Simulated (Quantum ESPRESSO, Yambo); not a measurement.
# PtS2 (1T monolayer): Bethe-Salpeter spectra with Yambo, part 3 of 4

How far does the k mesh set the exciton binding of PtS2 (1T monolayer)?

Quantum ESPRESSO 7.5 and Yambo 5.3.0; PBE and many-body steps on it, plane waves. Known limits of the many-body steps: not at the basis limit; no spin polarisation; d states lean on the start; no spin-orbit coupling; bindings not settled in the k mesh.

So far. Step 10 (Finite momentum (q 3)): The lowest state lies at 2.304 eV.

## Step 12: Bands beyond the database

Level of this step: Bethe-Salpeter equation on PBE with a scissors shift, plane waves, norm-conserving pseudopotentials (Yambo).

The input, bse9.in:

```
optics
bss
bse
em1s
dipoles
rim_cut
rim_w
RandQpts= 3000000
RandGvec= 100 RL
CUTGeo= "slab z"
RandGvecW= 9 RL
Chimod= "HARTREE"
BSKmod= "SEX"
BSEmod= "resonant"
BSSmod= "d"
BSENGexx= 30 Ry
BSENGBlk= 6 Ry
% BSEQptR
 1 | 1 |
%
% BSEBands
 15 | 188 |
%
% BEnRange
 0 | 6 | eV
%
% BDmRange
 0.1 | 0.1 | eV
%
BEnSteps= 121
% BLongDir
 1 | 0 | 0 |
%
% BndsRnXs
 1 | 86 |
%
NGsBlkXs= 6 Ry
% LongDrXs
 1 | 1 | 0 |
%
% KfnQP_E
 1.206 | 1.0 | 1.0 |
%
WRbsWF
```

Run with:

```sh
$ OMP_NUM_THREADS=1 mpirun -n 4 yambo -F bse9.in -J bse9,bse2_W -C bse9 > bse9.log
```

Log:

```text
 Yambo, version 5.3.0

 [02] CORE Variables Setup
 =========================

  [... cell, symmetries and grids as in the set-up ...]

  [02.05] Energies & Occupations
  ==============================

  [X] === General ===
  [X] Electronic Temperature                        :  0.000000  0.000000 [eV K]
  [X] Bosonic    Temperature                        :  0.000000  0.000000 [eV K]
  [X] Finite Temperature mode                       : no
  [X] El. density                                   :  0.18084E+24 [cm-3]
  [X] Fermi Level                                   : -0.891555 [eV]

  [X] === Gaps and Widths ===
  [X] Conduction Band Min                           :  2.039191 [eV]
  [X] Valence Band Max                              :  0.000000 [eV]
  [X] Filled Bands                                  :  15
  [X] Empty Bands                                   :   16  168
  [X] Direct Gap                                    :  2.064824 [eV]
  [X] Direct Gap localized at k                     :  2
  [X] Indirect Gap                                  :  2.039191 [eV]
  [X] Indirect Gap between kpts                     :   5   2
  [X] Last valence band width                       :  1.366429 [eV]
  [X] 1st conduction band width                     :  1.156562 [eV]

 [03] Transferred momenta grid and indexing
 ==========================================

 IBZ Q-points                                      :   7
 BZ  Q-points                                      :   36

 K/Q-points units:
 rlu = crystal or reduced units; cc = cartesian coordinates; iku = interal k-units

 Q [1]          [rlu]:  0.000000  0.000000  0.000000
 Q [2]          [rlu]:  0.89679E-17  0.16667       0.0000
 Q [3]          [rlu]:  0.17936E-16  0.33333       0.0000
[...]
[K+QP] Empty Bands                                :   16  168
  [K+QP] Direct Gap                                 :  4.476824 [eV]
  [K+QP] Direct Gap localized at k                  :  2
  [K+QP] Indirect Gap                               :  4.401754 [eV]
  [K+QP] Indirect Gap between kpts                  :   5   1
  [K+QP] Last valence band width                    :  1.366429 [eV]
  [K+QP] 1st conduction band width                  :  0.801007 [eV]

  [coarse-grid] Minimum Bare Gap        [ev]:  2.039191
  [coarse-grid] Minimum Gap Correction  [ev]:  2.362562

  Eqp @ K [1]
  -98.63536 -52.78141 -52.78141 -52.67635 -13.98565 -11.76251  -5.52509  -5.52509
  -5.143581 -2.833698 -2.833698 -0.771744 -0.659844 -0.288462 -0.288462  4.401754
   4.401754  6.574279  7.062393  7.575834  7.902684  9.543258  9.958127  9.958127
[...]
Eqp @ K [2]
[...]
Eqp @ K [3]
[...]
Eqp @ K [4]
[...]
Eqp @ K [5]
[...]
Eqp @ K [6]
[...]
Eqp @ K [7]
[...]
4.55961   9.27112  11.38677  11.38677  10.57954  10.60160  11.33362  11.33362
   12.49300  12.49300  12.69878  12.77970  13.28204  13.28204  14.21221  14.21221

 [07] Dipoles
 ============

  [07.01] Setup: observables and procedures
  =========================================

  [WARNING] [r,Vnl^pseudo] included in position and velocity dipoles.

  [WARNING] In case H contains other non local terms, these are neglected

 [08] Static Dielectric Matrix
 =============================

 [09] Bethe Salpeter Equation driver
 ===================================

 [WARNING] Coulomb cutoff at q=0. Default/Suggested Lkind= bar

  [09.01] Bethe Salpeter Equation @q1
  ===================================

   [09.01.01] Transition pre-analysis @q1
   ======================================

   [09.01.02] Transition Groups build-up @q1
   =========================================

   [BSK] Transition groups (total):  14
   [BSK] Size (resonant):   5718

[ERROR] STOP signal received while in[09.01.03] Loading Dipoles @q1
[ERROR] [DIP] Header not correct or missing while reading dipoles
```

The run stopped with an error.

The program's words: [ERROR] STOP signal received while in[09.01.03] Loading Dipoles @q1 [ERROR] [DIP] Header not correct or missing while reading dipoles

The fault put into this input: bands beyond the database.

## Step 13: Empty states on the mesh, 9×9×1 mesh, 53 bands

This step: Quantum ESPRESSO 7.5; DFT, PBE, plane waves, norm-conserving pseudopotentials.

The input, pw.in:

```
&control
  calculation = 'nscf'
  prefix = 'x'
  outdir = 'o'
  pseudo_dir = 'pseudo'
/
&system
  ibrav = 0
  nat = 3
  ntyp = 2
  ecutwfc = 76.0
  nbnd = 53
  force_symmorphic = .true.
/
&electrons
  conv_thr = 1e-9
  electron_maxstep = 80
  diago_full_acc = .true.
  diago_thr_init = 5e-6
/
ATOMIC_SPECIES
  Pt 195.08 Pt.upf
  S 32.06 S.upf
CELL_PARAMETERS angstrom
  3.5735303220 0.0000000000 0.0000000000
  -1.7867651610 3.0947680400 0.0000000000
  0.0000000000 0.0000000000 15.0000000000
ATOMIC_POSITIONS crystal
  Pt 0.0000000000 0.0000000000 0.5000000000
  S 0.3333333333 0.6666666667 0.5818569338
  S 0.6666666667 0.3333333333 0.4181430662
K_POINTS automatic
  9 9 1 0 0 0
```

Run with:

```sh
$ OMP_NUM_THREADS=1 mpirun -n 4 pw.x -nk 4 -in pw.in > pw.out
```

Log:

```text
[banner, memory and clock lines left out]
Program PWSCF v.7.5 starts

     Atomic positions and unit cell read from directory:
     o/x.save/

     Message from routine setup:
     using ibrav=0 with symmetry is DISCOURAGED, use correct ibrav instead

     G-vector sticks info

     bravais-lattice index     =            0
     lattice parameter (alat)  =       6.7530  a.u.
     unit-cell volume          =    1119.4725 (a.u.)^3
     number of atoms/cell      =            3
     number of atomic types    =            2
     number of electrons       =        30.00
[...]
20.9079  21.0652  21.5989  21.7770  21.7771

          k = 0.0000 0.1283 0.0000 ( 12567 PWs)   bands (ev):

[...]
20.8216  21.3122  21.7625  21.7929  22.5834

          k = 0.0000 0.2566 0.0000 ( 12522 PWs)   bands (ev):

[...]
14.6124  14.8000  15.3272  15.6803  16.4917  16.9554  17.1521  17.4427
    17.9619  18.3397  18.3961  18.4376  18.8991  19.2815  19.6423  20.1464
    20.2623  20.8369  21.0253  21.6366  21.8534

          k = 0.0000 0.3849 0.0000 ( 12540 PWs)   bands (ev):

     [... further k-points ...]

     highest occupied, lowest unoccupied level (ev):    -0.9326    0.8765

     XML data file, pseudopotentials, collected wavefunctions
```

The job ended after 21 s (4 MPI ranks; peak memory 0.58 GiB; 83 s of CPU time).

This step gave:

- gap: 1.809 eV
- k of the valence top: 0, 0.1111, 0
- k of the conduction bottom: 0, 0.2222, 0
- least direct gap: 1.876 eV
- k points computed: 12
- lowest point of the top converged band, above the valence top: 22.43 eV

On this mesh the gap is 1.809 eV.

## Step 14: Conversion and set-up

This step: Yambo 5.3.0; conversion and set-up on PBE, plane waves, norm-conserving pseudopotentials.

Run with:

```sh
$ (cd o/x.save; p2y > p2y.log; mv SAVE ../..); yambo > setup.log
```

Log:

```text
 Yambo, version 5.3.0

 [02] CORE Variables Setup
 =========================

  [02.01] Unit cells
  ==================

  Cell kind             :  HCP
  Atoms in the cell     :  Pt  S
  number of Pt atoms    :  1
  number of S  atoms    :  2

  List of atomic masses
  Mass of Pt    :  195.0800
  Mass of S     :  32.06000

  List of atomic coordinates    : [cc]
  Pt1       :   0.00000   0.00000  14.17295  order 1
  S1       : -0.33765E-09   3.8988       16.493      order 2
  S2       :   3.37650   1.94942  11.85264  order 3

[...]
K/Q-points units:
 rlu = crystal or reduced units; cc = cartesian coordinates; iku = interal k-units

 Q [ 1]         [rlu]:  0.000000  0.000000  0.000000
 Q [ 2]         [rlu]:  0.59786E-17  0.11111       0.0000
 Q [ 3]         [rlu]:  0.11957E-16  0.22222       0.0000
[...]
Q [ 8]         [rlu]:  0.111111  0.333333  0.000000
 Q [ 9]         [rlu]:  0.111111  0.444444  0.000000
 Q [10]         [rlu]:  0.222222  0.222222  0.000000
 Q [11]         [rlu]:  0.222222  0.333333  0.000000
 Q [12]         [rlu]:  0.333333  0.333333  0.000000

  [03.01] X indexes
  =================

   [03.01.01] Sigma indexes
   ========================

 [06] Game Over & Game summary
```

## Step 15: k mesh (9×9×1)

This step: Bethe-Salpeter equation on PBE with a scissors shift, plane waves, norm-conserving pseudopotentials.

The input, bse10.in:

```
optics
bss
bse
em1s
dipoles
rim_cut
rim_w
RandQpts= 3000000
RandGvec= 100 RL
CUTGeo= "slab z"
RandGvecW= 9 RL
Chimod= "HARTREE"
BSKmod= "SEX"
BSEmod= "resonant"
BSSmod= "d"
BSENGexx= 30 Ry
BSENGBlk= 4 Ry
% BSEQptR
 1 | 1 |
%
% BSEBands
 10 | 17 |
%
% BEnRange
 0 | 7 | eV
%
% BDmRange
 0.1 | 0.1 | eV
%
BEnSteps= 141
% BLongDir
 1 | 0 | 0 |
%
% BndsRnXs
 1 | 53 |
%
NGsBlkXs= 4 Ry
% LongDrXs
 1 | 1 | 0 |
%
% KfnQP_E
 1.206 | 1.0 | 1.0 |
%
WRbsWF
```

Run with:

```sh
$ OMP_NUM_THREADS=1 mpirun -n 4 yambo -F bse10.in -J bse10 -C bse10 > bse10.log
```

Log:

```text
 Yambo, version 5.3.0

 [02] CORE Variables Setup
 =========================

  [... cell, symmetries and grids as in the set-up ...]

  [02.05] Energies & Occupations
  ==============================

  [X] === General ===
  [X] Electronic Temperature                        :  0.000000  0.000000 [eV K]
  [X] Bosonic    Temperature                        :  0.000000  0.000000 [eV K]
  [X] Finite Temperature mode                       : no
  [X] El. density                                   :  0.18084E+24 [cm-3]
[...]
< -Wc [G = 5,G`=0] > 0.665490E-5  0.00000 * < -Wc [G = 6,G`=0] > 0.713520E-4  0.00000
     < -Wc [G = 7,G`=0] > 0.713628E-4  0.00000 * < -Wc [G = 8,G`=0] >-0.118735E-4  0.00000
     < -Wc [G = 9,G`=0] >-0.118738E-4  0.00000

    [09.01.05.04] Screened interaction header I/O
    =============================================

    [09.01.05.05] Main kernel loop
    ==============================

    [09.01.05.06] Wave-Function Phases
    ==================================

    [BSE] WF phases found       :  84.02778 [o/o]

   [09.01.06] BSE solver(s) @q1
   ============================

   [09.01.07] Diago Solver @q1
   ===========================

 [12] Game Over & Game summary
```

Numbers from this step:

```yaml
transitions_in_the_window: 972
direct_gap_of_the_transition_levels: 3.082 eV
lowest_state: 2.266 eV
first_strong_exciton_over_a_fiftieth_of_the_strongest_listed: 2.320 eV
binding_of_the_lowest_state_below_the_direct_gap: 0.8157 eV
```

The lowest state lies at 2.266 eV, 0.816 eV under the direct gap.

The window of bands is narrower than in the first exciton run, so this row is not like for like with it.

## Step 16: Empty states on the mesh, 12×12×1 mesh, 53 bands

This step: Quantum ESPRESSO 7.5; DFT, PBE, plane waves, norm-conserving pseudopotentials.

pw.in, as its differences from that of step 13:

```diff
@@ -32,2 +32,2 @@
 K_POINTS automatic
-  9 9 1 0 0 0
+  12 12 1 0 0 0
```

Run with:

```sh
$ OMP_NUM_THREADS=1 mpirun -n 4 pw.x -nk 4 -in pw.in > pw.out
```

Log:

```text
[banner, memory and clock lines left out]
Program PWSCF v.7.5 starts

     Atomic positions and unit cell read from directory:
     o/x.save/

     Message from routine setup:
     using ibrav=0 with symmetry is DISCOURAGED, use correct ibrav instead

     G-vector sticks info

     bravais-lattice index     =            0
     lattice parameter (alat)  =       6.7530  a.u.
     unit-cell volume          =    1119.4725 (a.u.)^3
     number of atoms/cell      =            3
     number of atomic types    =            2
     number of electrons       =        30.00
[...]
20.9079  21.0652  21.5989  21.7770  21.7771

          k = 0.0000 0.0962 0.0000 ( 12571 PWs)   bands (ev):

[...]
21.1517  21.4684  21.6353  21.7700  22.1714

          k = 0.0000 0.1925 0.0000 ( 12560 PWs)   bands (ev):

[...]
15.1024  15.2228  15.9237  16.1220  16.3970  16.6372  17.5726  17.9613
    18.0704  18.4669  18.4842  18.6082  19.0426  19.8397  19.9187  20.1829
    20.6945  20.9381  21.4327  21.6931  22.2387

          k = 0.0000 0.2887 0.0000 ( 12528 PWs)   bands (ev):

     [... further k-points ...]

     highest occupied, lowest unoccupied level (ev):    -0.8916    0.8753

     XML data file, pseudopotentials, collected wavefunctions
```

Run time: 34 s. Hardware: 4 MPI ranks; peak memory 0.58 GiB.

Numbers from this step:

```yaml
gap: 1.767 eV
k_of_the_valence_top: 0.1667, 0.1667, 0
k_of_the_conduction_bottom: 0, 0.25, 0
least_direct_gap: 1.907 eV
k_points_computed: 19
lowest_point_of_the_top_converged_band_above_the_valence_top: 22.34 eV
```

On this mesh the gap is 1.767 eV.

## Step 17: Conversion and set-up

This step: Yambo 5.3.0; conversion and set-up on PBE, plane waves, norm-conserving pseudopotentials.

Run with:

```sh
$ (cd o/x.save; p2y > p2y.log; mv SAVE ../..); yambo > setup.log
```

Log:

```text
 Yambo, version 5.3.0

 [02] CORE Variables Setup
 =========================

  [02.01] Unit cells
  ==================

  Cell kind             :  HCP
  Atoms in the cell     :  Pt  S
  number of Pt atoms    :  1
  number of S  atoms    :  2

  List of atomic masses
  Mass of Pt    :  195.0800
  Mass of S     :  32.06000

  List of atomic coordinates    : [cc]
  Pt1       :   0.00000   0.00000  14.17295  order 1
  S1       : -0.33765E-09   3.8988       16.493      order 2
  S2       :   3.37650   1.94942  11.85264  order 3

[...]
rlu = crystal or reduced units; cc = cartesian coordinates; iku = interal k-units

 Q [ 1]         [rlu]:  0.000000  0.000000  0.000000
 Q [ 2]         [rlu]:  0.44840E-17  0.83333E-01   0.0000
 Q [ 3]         [rlu]:  0.89679E-17  0.16667       0.0000
[...]
Q [ 8]         [rlu]:  0.083333  0.083333  0.000000
 Q [ 9]         [rlu]:  0.083333  0.166667  0.000000
 Q [10]         [rlu]:  0.083333  0.250000  0.000000
     [... 7 further rows ...]
 Q [18]         [rlu]:  0.250000  0.333333  0.000000
 Q [19]         [rlu]:  0.333333  0.333333  0.000000

  [03.01] X indexes
  =================

   [03.01.01] Sigma indexes
   ========================

 [06] Game Over & Game summary
```

## Step 18: k mesh (12×12×1)

This step: Bethe-Salpeter equation on PBE with a scissors shift, plane waves, norm-conserving pseudopotentials.

bse11.in, as its differences from bse10.in of step 15:

```diff
@@ -21,6 +21,6 @@
 % BSEBands
- 10 | 17 |
+ 12 | 17 |
 %
 % BEnRange
- 0 | 7 | eV
+ 0 | 6 | eV
 %
@@ -29,3 +29,3 @@
 %
-BEnSteps= 141
+BEnSteps= 121
 % BLongDir
```

Run with:

```sh
$ OMP_NUM_THREADS=1 mpirun -n 4 yambo -F bse11.in -J bse11 -C bse11 > bse11.log
```

Log:

```text
 Yambo, version 5.3.0

 [02] CORE Variables Setup
 =========================

  [... cell, symmetries and grids as in the set-up ...]

  [02.05] Energies & Occupations
  ==============================

  [X] === General ===
  [X] Electronic Temperature                        :  0.000000  0.000000 [eV K]
  [X] Bosonic    Temperature                        :  0.000000  0.000000 [eV K]
  [X] Finite Temperature mode                       : no
  [X] El. density                                   :  0.18084E+24 [cm-3]
[...]
< -Wc [G = 5,G`=0] > 0.185603E-6  0.00000 * < -Wc [G = 6,G`=0] > 0.462561E-4  0.00000
     < -Wc [G = 7,G`=0] > 0.462603E-4  0.00000 * < -Wc [G = 8,G`=0] >-0.556322E-5  0.00000
     < -Wc [G = 9,G`=0] >-0.556329E-5  0.00000

    [09.01.05.04] Screened interaction header I/O
    =============================================

    [09.01.05.05] Main kernel loop
    ==============================

    [09.01.05.06] Wave-Function Phases
    ==================================

    [BSE] WF phases found       :  87.71930 [o/o]

   [09.01.06] BSE solver(s) @q1
   ============================

   [09.01.07] Diago Solver @q1
   ===========================

 [12] Game Over & Game summary
```

Numbers from this step:

```yaml
transitions_in_the_window: 1152
direct_gap_of_the_transition_levels: 3.113 eV
lowest_state: 2.334 eV
first_strong_exciton_over_a_fiftieth_of_the_strongest_listed: 2.391 eV
binding_of_the_lowest_state_below_the_direct_gap: 0.7789 eV
```

The lowest state lies at 2.334 eV, 0.779 eV under the direct gap.

The Im polarisability of the sheet has structure finer than the step of the table below, so its rows give means over 0.5 eV, whole bins alone (the curve runs from 0 to 6 eV). Peaks (eV: height): BSE 2.50: 62.9; no electron-hole interaction 3.35: 31.1, 3.80: 21.0.

Sheet polarisability (bohr); field along x; broadening 0.1 eV; transition window only. Limits: finite bands, cutoff and mesh; no spin polarisation; d states lean on the start; no spin-orbit coupling; exciton not shown settled in the k mesh. Table of Im polarisability of the sheet by photon energy; means over each step:

| photon energy (eV) | BSE | no electron-hole interaction |
| --- | --- | --- |
| 0.5 | 0.243 | 0.111 |
| 1.0 | 0.415 | 0.156 |
| 1.5 | 0.899 | 0.237 |
| 2.0 | 3.95 | 0.412 |
| 2.5 | 33.7 | 0.952 |
| 3.0 | 14.3 | 7.07 |
| 3.5 | 9.59 | 22.5 |
| 4.0 | 7.44 | 17.3 |
| 4.5 | 5.85 | 12.3 |
| 5.0 | 2.59 | 8.44 |
| 5.5 | 0.724 | 6.77 |

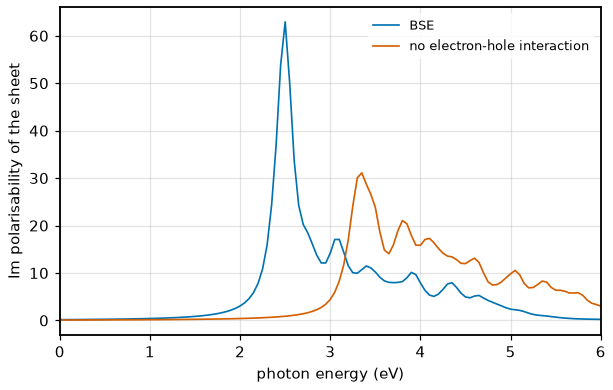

Im polarisability of the sheet, plotted against photon energy.

The window of bands is narrower than in the first exciton run, so this row is not like for like with it.

## Step 19: Empty states on the mesh, 15×15×1 mesh, 53 bands

This step: Quantum ESPRESSO 7.5; DFT, PBE, plane waves, norm-conserving pseudopotentials.

pw.in, as its differences from that of step 16:

```diff
@@ -32,2 +32,2 @@
 K_POINTS automatic
-  12 12 1 0 0 0
+  15 15 1 0 0 0
```

Run with:

```sh
$ OMP_NUM_THREADS=1 mpirun -n 4 pw.x -nk 4 -in pw.in > pw.out
```

Log:

```text
[banner, memory and clock lines left out]
Program PWSCF v.7.5 starts

     Atomic positions and unit cell read from directory:
     o/x.save/

     Message from routine setup:
     using ibrav=0 with symmetry is DISCOURAGED, use correct ibrav instead

     G-vector sticks info

     bravais-lattice index     =            0
     lattice parameter (alat)  =       6.7530  a.u.
     unit-cell volume          =    1119.4725 (a.u.)^3
     number of atoms/cell      =            3
     number of atomic types    =            2
     number of electrons       =        30.00
[...]
20.9079  21.0652  21.5989  21.7770  21.7771

          k = 0.0000 0.0770 0.0000 ( 12577 PWs)   bands (ev):

[...]
21.3435  21.3679  21.6639  21.7254  21.9734

          k = 0.0000 0.1540 0.0000 ( 12568 PWs)   bands (ev):

[...]
14.9369  15.0849  15.8378  16.0979  16.6806  16.9544  17.5852  18.1690
    18.5506  18.6623  18.7778  18.8919  19.3390  19.7263  20.3606  20.4663
    20.5885  21.1775  21.7205  21.7670  22.5929

          k = 0.0000 0.2309 0.0000 ( 12538 PWs)   bands (ev):

     [... further k-points ...]

     highest occupied, lowest unoccupied level (ev):    -0.9108    0.9141

     XML data file, pseudopotentials, collected wavefunctions
```

It took 46 s on 4 MPI ranks; peak memory 0.58 GiB; 3.1 min of CPU time.

This step gave:

| Item | Value |
| --- | --- |
| gap | 1.825 eV |
| k of the valence top | 0, 0.1333, 0 |
| k of the conduction bottom | 0, 0.2667, 0 |
| least direct gap | 1.914 eV |
| k points computed | 27 |
| lowest point of the top converged band, above the valence top | 22.31 eV |

On this mesh the gap is 1.825 eV.

## Step 20: Conversion and set-up

This step: Yambo 5.3.0; conversion and set-up on PBE, plane waves, norm-conserving pseudopotentials.

Run with:

```sh
$ (cd o/x.save; p2y > p2y.log; mv SAVE ../..); yambo > setup.log
```

Log:

```text
 Yambo, version 5.3.0

 [02] CORE Variables Setup
 =========================

  [02.01] Unit cells
  ==================

  Cell kind             :  HCP
  Atoms in the cell     :  Pt  S
  number of Pt atoms    :  1
  number of S  atoms    :  2

  List of atomic masses
  Mass of Pt    :  195.0800
  Mass of S     :  32.06000

  List of atomic coordinates    : [cc]
  Pt1       :   0.00000   0.00000  14.17295  order 1
  S1       : -0.33765E-09   3.8988       16.493      order 2
  S2       :   3.37650   1.94942  11.85264  order 3

[...]
rlu = crystal or reduced units; cc = cartesian coordinates; iku = interal k-units

 Q [ 1]         [rlu]:  0.000000  0.000000  0.000000
 Q [ 2]         [rlu]:  0.35872E-17  0.66667E-01   0.0000
 Q [ 3]         [rlu]:  0.71743E-17  0.13333       0.0000
[...]
Q [ 8]         [rlu]:  0.25110E-16  0.46667       0.0000
 Q [ 9]         [rlu]:  0.066667  0.066667  0.000000
 Q [10]         [rlu]:  0.066667  0.133333  0.000000
     [... 15 further rows ...]
 Q [26]         [rlu]:  0.266667  0.333333  0.000000
 Q [27]         [rlu]:  0.333333  0.333333  0.000000

  [03.01] X indexes
  =================

   [03.01.01] Sigma indexes
   ========================

 [06] Game Over & Game summary
```

[end of part 3 of 4]

[Paths, hosts, dates, memory and timing lines, banners, echoed tables and standing remarks are left out of the program output.]

[Logs are printed without paths, hosts, clocks, repeated set-up lines and the standing remarks that a program may print on its own settings, such as how far it seeks lower states.]

[Runs of the session that timed out or met a known fault of the program may be left out.]

[Hosts, paths, dates, database ids (printed as entryN), source tags and the programs' standing remarks are cut or masked in the printed files.]
